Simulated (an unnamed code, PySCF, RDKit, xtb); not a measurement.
# CH5NS: from the formula to a structure

Only the formula CH5NS is given. Aim: find the structure of lowest free energy at 298.15 K, then its properties.

The funnel: GFN2-xTB relaxations, single points with a density functional, relaxations at B3LYP-D4/def2-TZVP, harmonic vibrations, and a last energy at a higher level. All values are calculated.

4 further runs of the same task are left out: 4 set aside as unsound or not needed.

### Step 1. Candidates

All bonding patterns within simple valence rules are listed by program: one Lewis structure each, at most two rings and one unusual centre or charged pair. O–O, O–halogen and N–halogen bonds and N–N–N chains are not drawn. That gives 8 candidates.

| label | SMILES | spin |
| --- | --- | --- |
| c039 | [NH3+][CH-]S | singlet |
| c184 | CSN | singlet |
| c216 | [CH2-][NH2+]S | singlet |
| c238 | C[SH]=N | singlet |
| c301 | C=[SH]N | singlet |
| c342 | C[NH2+][S-] | singlet |
| c680 | NCS | singlet |
| c960 | CNS | singlet |

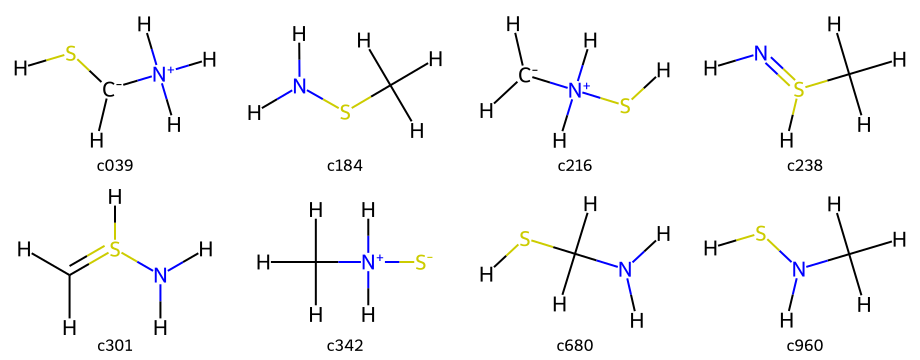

Structural formulas of the candidates.

Candidates are built by distance geometry, with a force field where one applies, in up to four conformers (letters a to d). 2 starts with atoms placed at random are added, to find patterns that the rules miss.

### Step 2. Search with GFN2-xTB

All 10 starts are relaxed the same way. One of them, c301a (enumerated, embedded by distance geometry and MMFF94), in full:

Contents of start.xyz:

```xyz
8
c301a
C     -0.961478    -0.003158    -1.212584
N     -1.161657    -1.476043     0.777510
S     -1.293817     0.152770     0.553471
H     -1.693261     0.400699    -1.939026
H     -0.087846    -0.448078    -1.597188
H     -2.606779     0.344223     0.564115
H     -0.235630    -1.918375     0.745389
H     -1.658562    -1.906635     1.545387
```

Launch:

```console
xtb start.xyz --gfn 2 --opt
```

The program printed, shortened:

```text
* xtb version 6.7.1
[...]
          :  # basis functions                  23          :
[...]
          :  # electrons                        20          :
[...]
          :  Hamiltonian                  GFN2-xTB          :
[...]
          :  net charge                          0          :
          :  unpaired electrons                  0          :
[...]
   *** convergence criteria satisfied after 12 iterations ***
[...]
   *** GEOMETRY OPTIMIZATION CONVERGED AFTER 20 ITERATIONS ***
[...]
   *** convergence criteria satisfied after 3 iterations ***
[...]
         ::                     SUMMARY                     ::
         :::::::::::::::::::::::::::::::::::::::::::::::::::::
         :: total energy             -10.739416986328 Eh    ::
         :: gradient norm              0.000540840704 Eh/a0 ::
         :: HOMO-LUMO gap              3.295721127205 eV    ::
         ::.................................................::
         :: SCC energy               -10.847788771880 Eh    ::
         :: -> isotropic ES            0.018977288591 Eh    ::
         :: -> anisotropic ES          0.000373087295 Eh    ::
         :: -> anisotropic XC          0.008051168651 Eh    ::
         :: -> dispersion             -0.003488943129 Eh    ::
         :: repulsion energy           0.108371785552 Eh    ::
         :: add. restraining           0.000000000000 Eh    ::
         :: total charge               0.000000000000 e     ::
         :::::::::::::::::::::::::::::::::::::::::::::::::::::
[...]
        10        2.0000           -0.3413764              -9.2893 (HOMO)
        11                         -0.2202609              -5.9936 (LUMO)
[...]
     #   Z          covCN         q      C6AA      α(0)
     1   6          2.828    -0.167    32.332     9.318
     2   7          2.622    -0.398    30.324     8.178
     3  16          2.800     0.089   137.467    19.733
     4   1          0.926     0.029     2.602     2.522
     5   1          0.927     0.029     2.596     2.520
     6   1          0.921     0.135     1.499     1.915
     7   1          0.860     0.141     1.461     1.894
     8   1          0.860     0.142     1.457     1.891
[...]
     #   Z sym  total        # sym  WBO       # sym  WBO       # sym  WBO
 ---------------------------------------------------------------------------
     1   6      3.744 --     3      1.574     4      0.975     5      0.973
                             2      0.183
     2   7      3.054 --     7      0.966     8      0.963     3      0.922
                             1      0.183
     3  16      3.465 --     1      1.574     6      0.923     2      0.922
     4   1      0.999 --     1      0.975
     5   1      0.999 --     1      0.973
     6   1      0.982 --     3      0.923
     7   1      0.980 --     2      0.966
     8   1      0.980 --     2      0.963
 ---------------------------------------------------------------------------
[...]
molecular dipole:
                 x           y           z       tot (Debye)
 q only:       -0.112       0.213       0.445
   full:       -0.061      -0.228       0.588       1.611
molecular quadrupole (traceless):
[...]
          | TOTAL ENERGY              -10.739416986328 Eh   |
          | GRADIENT NORM               0.000540840704 Eh/α |
          | HOMO-LUMO GAP               3.295721127205 eV   |
           -------------------------------------------------
[...]
```

### Step 3. The minima found

10 of the 10 relaxations converged; 1 ended on a minimum already found. 9 distinct structures remain:

| label | start | SMILES after | spin | energy (kcal/mol) | note |
| --- | --- | --- | --- | --- | --- |
| c680a | drawn | NCS | singlet | 0.0 |  |
| c960a | drawn | CNS | singlet | 0.1 |  |
| c184a | drawn | CSN | singlet | 5.1 |  |
| c548 | random | C=N.S | singlet | 20.3 | fell apart |
| c342a | drawn | C[NH2+][S-] | singlet | 24.4 |  |
| c238a | drawn | C[SH]=N | singlet | 35.6 |  |
| c216a | drawn | C=[NH2+].[SH-] | singlet | 38.2 | fell apart |
| c039a | drawn | [NH3+][CH-]S | singlet | 56.8 |  |
| c301a | drawn | C=[SH]N | singlet | 58.0 |  |

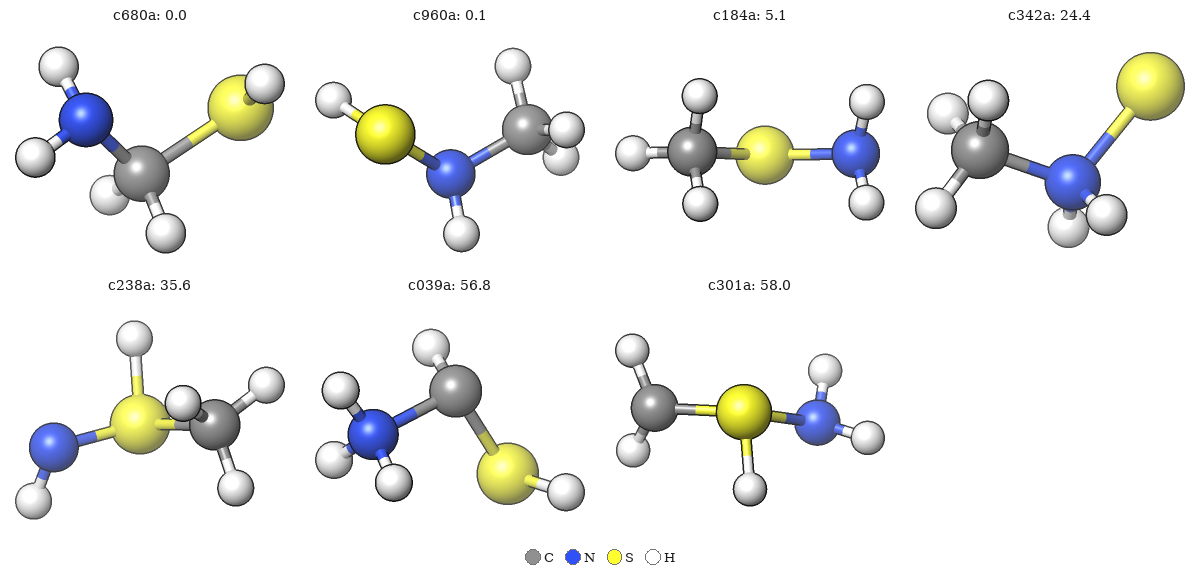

The 7 lowest minima that did not fall apart, with their GFN2-xTB energies in kcal/mol.

### Step 4. Second filter: single points

A choice of the minima (the low ones first, few conformers of a pattern, up to a cap) and the lowest that fell apart get a single point at r2SCAN-D4/def2-SVP on the tight-binding geometry, and one at HF/STO-3G for comparison. The lowest singlets are also tried as triplets at the same geometry (label ending in t). The first, c680a:

Contents of input.yaml:

```yaml
crystal:
  periodic: [false, false, false]
  atoms:
    - {symbol: C, position_ang: [-1.193157, -0.223860, 0.311552]}
    - {symbol: N, position_ang: [-1.448168, -0.566154, -1.061275]}
    - {symbol: S, position_ang: [-0.976814, -1.752006, 1.297378]}
    - {symbol: H, position_ang: [-2.341621, -1.037200, -1.155206]}
    - {symbol: H, position_ang: [-1.449650, 0.259921, -1.647931]}
    - {symbol: H, position_ang: [-1.997321, 0.322815, 0.824668]}
    - {symbol: H, position_ang: [-0.267495, 0.351279, 0.375124]}
    - {symbol: H, position_ang: [-0.070484, -2.287745, 0.488712]}
basis:
  gaussian: {orbitals: def2-SVP}
hamiltonian: {xc: {name: r2SCAN}, dispersion: d4}
scf: {lower_state_search: "off"}
```

Launch:

```console
dft run input.yaml --threads 2 --pin off --max-ram 4350MiB --events-out events.jsonl --progress --plain --runs-dir runs
```

The program printed, shortened:

```text
Warning: RAYON_NUM_THREADS=2 ignored (pool sized by the plan → 2); use --threads N
Functional definition: r2SCAN
  name "r2SCAN"
[...]
825 factors; their error is unknown
[...]
mean field -13435.94295079 eV, -493.7617962325 hartree, gradient 4.7e-6 eV, S^2 0.000000; 0 other end points of the search recorded, 0 dependent functions left out
reference -13435.94295865 eV, -493.7617965211 hartree; 17, 17 occupied and 54, 54 virtual orbitals, 825 factors
Total energy: -13435.97131015 eV, -493.7628384197 hartree
Checks for a lower state left out: stability, starts, cluster_reference, orbital_swaps, neighbouring_geometries, increment
```

Wall time 1.3 s (2 threads of Arm Neoverse V2, shared host).

Relative energies in kcal/mol, each column from its lowest structure that stays in one piece:

| label | SMILES | spin | GFN2-xTB | HF/STO-3G | r2SCAN-D4/def2-SVP |
| --- | --- | --- | --- | --- | --- |
| c680a | NCS | singlet | 0.0 | 0.0 | 0.0 |
| c184a | CSN | singlet | 5.1 | 0.2 | 7.0 |
| c960a | CNS | singlet | 0.1 | 3.9 | 12.7 |
| c548 | C=N.S | singlet | 20.3 | 44.8 | 17.4 |
| c342a | C[NH2+][S-] | singlet | 24.4 | 47.5 | 25.7 |
| c960at | CNS | triplet | – | – | 119.8 |
| c184at | CSN | triplet | – | – | 124.6 |
| c680at | NCS | triplet | – | – | 127.1 |

### Step 5. Relaxing the best candidates

3 candidates are relaxed at B3LYP-D4/def2-TZVP (chosen among the lowest in one piece). The first, c680a:

input.yaml, as its differences from that of step 4:

```diff
@@ -12,4 +12,10 @@
 basis:
-  gaussian: {orbitals: def2-SVP}
-hamiltonian: {xc: {name: r2SCAN}, dispersion: d4}
-scf: {lower_state_search: "off"}
+  gaussian:
+    orbitals: def2-TZVP
+hamiltonian:
+  xc: {name: B3LYP}
+  dispersion: d4
+scf:
+  lower_state_search: "off"
+relax:
+  f_tol: 0.003
```

Launch:

```console
dft run input.yaml --threads 2 --pin off --max-ram 4350MiB --events-out events.jsonl --progress --plain --runs-dir runs
```

The program printed, shortened:

```text
Warning: RAYON_NUM_THREADS=2 ignored (pool sized by the plan → 2); use --threads N
[...]
Functional definition: B3LYP
  name "B3LYP"
[...]
826 factors; their error is unknown
[...]
mean field -13445.69792226 eV, -494.1202848215 hartree, gradient 4.8e-6 eV, S^2 0.000000; 0 other end points of the search recorded, 0 dependent functions left out
[...]
reference -13445.69814060 eV, -494.1202928453 hartree; 17, 17 occupied and 112, 112 virtual orbitals, 826 factors
relax step   1: F+E_penalty+E_count = -13445.89472621 eV  Δ(F+E_penalty+E_count) = +0.000e0 eV  max|allowed force component| = 4.185e-1 eV/Å  Δτ_max = 0.0000 Å  (17 SCF iters, accepted)
[...]
relax step   7: F+E_penalty+E_count = -13445.91226548 eV  Δ(F+E_penalty+E_count) = -1.656e-5 eV  max|allowed force component| = 4.236e-3 eV/Å  Δτ_max = 0.0037 Å  (21 SCF iters, accepted)
[...]
Total energy: -13445.91248724 eV, -494.1281699392 hartree
Atom 0 at    -1.181423    -0.243672     0.301196 Å, force    -0.000204    -0.000648     0.000030 eV/Å
Atom 1 at    -1.458297    -0.543267    -1.091352 Å, force    -0.000036    -0.000036    -0.000511 eV/Å
Atom 2 at    -1.014086    -1.761656     1.297748 Å, force     0.000317    -0.000049    -0.000106 eV/Å
Atom 3 at    -2.334482    -1.043168    -1.186667 Å, force    -0.000037     0.000007    -0.000108 eV/Å
Atom 4 at    -1.511498     0.307500    -1.641185 Å, force     0.000011    -0.000044     0.000138 eV/Å
Atom 5 at    -1.961902     0.321431     0.826924 Å, force    -0.000135     0.000204     0.000295 eV/Å
Atom 6 at    -0.258539     0.332634     0.359769 Å, force     0.000423     0.000302     0.000063 eV/Å
Atom 7 at    -0.024482    -2.302753     0.566589 Å, force    -0.000339     0.000263     0.000199 eV/Å
Dipole moment:    -0.115441     0.327607    -0.206929 e Å
Checks for a lower state left out: stability, starts, cluster_reference, orbital_swaps, neighbouring_geometries, increment
```

Wall time 9.6 s (2 threads of Arm Neoverse V2, shared host).

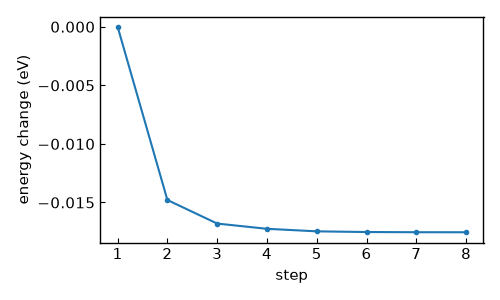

Energy along the run, all evaluated steps.

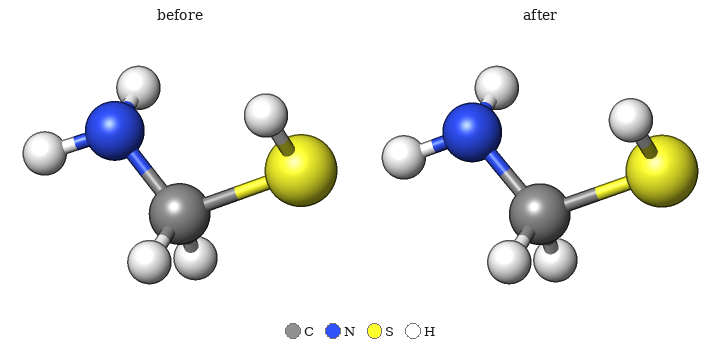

Before and after, at one scale.

After the run. Bond lengths: C1–N2 1.451 Å, C1–S3 1.824 Å, N2–H4 1.013 Å, N2–H5 1.014 Å, C1–H6 1.098 Å, C1–H7 1.090 Å, S3–H8 1.344 Å. Angles: N2–C1–S3 111.7°, C1–N2–H4 110.9°, C1–N2–H5 110.9°, N2–C1–H6 115.5°, N2–C1–H7 108.8°, S3–C1–H6 103.4°, S3–C1–H7 109.5°, C1–S3–H8 96.0°, H4–N2–H5 108.5°, H6–C1–H7 107.7°.

### Step 6. Ranking at B3LYP-D4/def2-TZVP

| label | spin | r2SCAN-D4/def2-SVP (kcal/mol) | B3LYP-D4/def2-TZVP, relaxed (kcal/mol) | time |
| --- | --- | --- | --- | --- |
| c680a | singlet | 0.0 | 0.0 | 9.6 s |
| c184a | singlet | 7.0 | 2.8 | 8.7 s |
| c960a | singlet | 12.7 | 10.6 | 11 s |

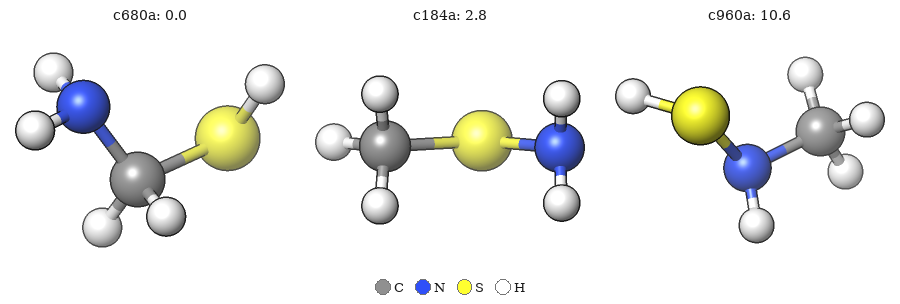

The relaxed structures, with energies at B3LYP-D4/def2-TZVP in kcal/mol.

### Step 7. Are they minima? Harmonic frequencies

The lowest few in one piece go on as finalists. Harmonic vibrations at B3LYP-D4/def2-TZVP test each finalist and give the zero-point energy and the thermal terms. The first, c680a:

Contents of input.yaml:

```yaml
basis:
  gaussian:
    orbitals: def2-TZVP
crystal:
  periodic: [false, false, false]
  atoms:
    - {symbol: C, position_ang: [-1.181423, -0.243672, 0.301196]}
    - {symbol: N, position_ang: [-1.458297, -0.543267, -1.091352]}
    - {symbol: S, position_ang: [-1.014086, -1.761656, 1.297748]}
    - {symbol: H, position_ang: [-2.334482, -1.043168, -1.186667]}
    - {symbol: H, position_ang: [-1.511498, 0.307500, -1.641185]}
    - {symbol: H, position_ang: [-1.961902, 0.321431, 0.826924]}
    - {symbol: H, position_ang: [-0.258539, 0.332634, 0.359769]}
    - {symbol: H, position_ang: [-0.024482, -2.302753, 0.566589]}
total_charge: 0
hamiltonian:
  xc: {name: B3LYP}
  dispersion: d4
scf:
  lower_state_search: "off"
phonons: {}
```

Launch:

```console
dft run input.yaml --threads 2 --pin off --max-ram 4350MiB --events-out events.jsonl --progress --plain --runs-dir runs
```

The program printed, shortened:

```text
Warning: RAYON_NUM_THREADS=2 ignored (pool sized by the plan → 2); use --threads N
Functional definition: B3LYP
  name "B3LYP"
[...]
826 factors; their error is unknown
[...]
mean field -13445.71648843 eV, -494.1209671157 hartree, gradient 4.7e-6 eV, S^2 0.000000; 0 other end points of the search recorded, 0 dependent functions left out
[...]
reference -13445.71670821 eV, -494.1209751926 hartree; 17, 17 occupied and 112, 112 virtual orbitals, 826 factors
[...]
826 factors; their error is unknown
mean field -13445.71631582 eV, -494.1209607724 hartree, gradient 1.9e-6 eV, S^2 0.000000; 0 other end points of the search recorded, 0 dependent functions left out
[...]
reference -13445.71653562 eV, -494.1209688499 hartree; 17, 17 occupied and 112, 112 virtual orbitals, 826 factors
[...]
826 factors; their error is unknown
[...]
Atom 1 at    -1.458297    -0.543267    -1.091352 Å, force    -0.000051    -0.000051    -0.000488 eV/Å
Atom 2 at    -1.014086    -1.761656     1.297748 Å, force     0.000322    -0.000053    -0.000091 eV/Å
Atom 3 at    -2.334482    -1.043168    -1.186667 Å, force    -0.000014    -0.000003    -0.000118 eV/Å
Atom 4 at    -1.511498     0.307500    -1.641185 Å, force     0.000019    -0.000025     0.000134 eV/Å
Atom 5 at    -1.961902     0.321431     0.826924 Å, force    -0.000115     0.000219     0.000322 eV/Å
Atom 6 at    -0.258539     0.332634     0.359769 Å, force     0.000427     0.000317     0.000069 eV/Å
Atom 7 at    -0.024482    -2.302753     0.566589 Å, force    -0.000345     0.000261     0.000194 eV/Å
Dipole moment:    -0.115440     0.327606    -0.206928 e Å
Vibrations: 242.10 271.57 384.37 664.39 789.06 813.79 1044.46 1067.07 1145.94 1295.97 1373.36 1502.79 1642.77 2666.27 2978.95 3083.04 3475.17 3562.99 cm⁻¹, zero-point energy 1.736030 eV
Checks for a lower state left out: stability, starts, cluster_reference, orbital_swaps, neighbouring_geometries, increment
```

Run time: 53 s. Hardware: 2 threads of Arm Neoverse V2, shared host.

### Step 8. Zero-point energy and free-energy terms

At 298.15 K and 1 atm, ideal gas, rigid rotor and harmonic oscillator:

| label | SMILES | spin | point group | lowest mode (cm⁻¹) | zero-point (kcal/mol) | G − E (kcal/mol) |
| --- | --- | --- | --- | --- | --- | --- |
| c680a | NCS | singlet | C1 | 242 | 40.0 | 23.0 |
| c184a | CSN | singlet | Cs | 189 | 40.3 | 23.7 |
| c960a | CNS | singlet | C1 | 203 | 39.7 | 22.7 |

Chiral structures get −RT ln 2 for their mirror image.

### Step 9. Energies at the top level

Single points at CCSD(T)/def2-TZVP on the refined geometries decide the order.

c680a, CCSD(T)/def2-TZVP:

Contents of input.yaml:

```yaml
crystal:
  periodic: [false, false, false]
  atoms:
    - {symbol: C, position_ang: [-1.181423, -0.243672, 0.301196]}
    - {symbol: "N", position_ang: [-1.458297, -0.543267, -1.091352]}
    - {symbol: S, position_ang: [-1.014086, -1.761656, 1.297748]}
    - {symbol: H, position_ang: [-2.334482, -1.043168, -1.186667]}
    - {symbol: H, position_ang: [-1.511498, 0.307500, -1.641185]}
    - {symbol: H, position_ang: [-1.961902, 0.321431, 0.826924]}
    - {symbol: H, position_ang: [-0.258539, 0.332634, 0.359769]}
    - {symbol: H, position_ang: [-0.024482, -2.302753, 0.566589]}
basis:
  gaussian: {orbitals: def2-TZVP}
correlation: {method: ccsd_t, frozen_orbitals: {H: 0, S: 5, "N": 1, C: 1}}
```

Launch:

```console
dft run input.yaml --threads 2 --pin off --max-ram 4350MiB --events-out events.jsonl --progress --plain --runs-dir runs
```

The program printed, shortened:

```text
Warning: RAYON_NUM_THREADS=2 ignored (pool sized by the plan → 2); use --threads N
Functional definition: HF
  name "HF"
[...]
870 factors; integrals over basis functions are off by at most 1.3e-3 eV
[...]
mean field -13409.67943111 eV, -492.7966296862 hartree, gradient 1.7e-6 eV, S^2 0.000000; 0 other end points of the search recorded, 0 dependent functions left out
7 core orbitals not correlated: weight in the atoms' cores, before any rotation towards them, 1.000 or more for the frozen orbitals, at most 0.000 for the correlated occupied ones
reference -13409.67943111 eV, -492.7966296862 hartree; 10, 10 occupied and 112, 112 virtual orbitals, 870 factors
second order -15.08288237 eV of doubles, -0.00000000 eV of singles
cycle   1  -15.70005216 eV  change   -6.2e-1 eV  update   7.8e-2
[...]
cycle   9  -16.14861279 eV  change    5.0e-6 eV  update   1.2e-5
perturbative correction -0.64199225 eV, -0.0235927801 hartree
Total energy: -13426.47003616 eV, -493.4136730406 hartree
```

Run time: 6.9 s. Hardware: 2 threads of Arm Neoverse V2, shared host; peak memory 0.66 GiB.

### Step 10. c184a at CCSD(T)/def2-TZVP

Contents of input.yaml:

```yaml
crystal:
  periodic: [false, false, false]
  atoms:
    - {symbol: C, position_ang: [-2.001129, 0.137218, -0.384471]}
    - {symbol: N, position_ang: [-0.092209, -1.792211, 0.253523]}
    - {symbol: S, position_ang: [-1.113266, -1.320026, -1.012591]}
    - {symbol: H, position_ang: [-2.599820, -0.111389, 0.492677]}
    - {symbol: H, position_ang: [-1.312528, 0.949845, -0.149763]}
    - {symbol: H, position_ang: [-2.668547, 0.462040, -1.185245]}
    - {symbol: H, position_ang: [0.623646, -1.115268, 0.483082]}
    - {symbol: H, position_ang: [-0.578633, -2.106397, 1.083027]}
basis:
  gaussian:
    orbitals: def2-TZVP
correlation:
  method: ccsd_t
  frozen_orbitals: {H: 0, S: 5, "N": 1, C: 1}
```

Launch:

```console
dft run input.yaml --threads 2 --pin off --max-ram 4350MiB --events-out events.jsonl --progress --plain --runs-dir runs
```

The program printed, shortened:

```text
Warning: RAYON_NUM_THREADS=2 ignored (pool sized by the plan → 2); use --threads N
Functional definition: HF
  name "HF"
[...]
868 factors; integrals over basis functions are off by at most 1.2e-3 eV
[...]
mean field -13409.48410825 eV, -492.7894517034 hartree, gradient 2.7e-6 eV, S^2 0.000000; 0 other end points of the search recorded, 0 dependent functions left out
7 core orbitals not correlated: weight in the atoms' cores, before any rotation towards them, 1.000 or more for the frozen orbitals, at most 0.000 for the correlated occupied ones
reference -13409.48410825 eV, -492.7894517034 hartree; 10, 10 occupied and 112, 112 virtual orbitals, 868 factors
second order -15.10543324 eV of doubles, -0.00000000 eV of singles
cycle   1  -15.69421442 eV  change   -5.9e-1 eV  update   8.1e-2
[...]
cycle   9  -16.15603061 eV  change   -1.1e-6 eV  update   1.5e-5
perturbative correction -0.65035482 eV, -0.0239000987 hartree
Total energy: -13426.29049368 eV, -493.4070749762 hartree
```

Wall time 6.9 s (2 threads of Arm Neoverse V2, shared host); peak memory 0.65 GiB.

(Continued in part 2 of 2.)
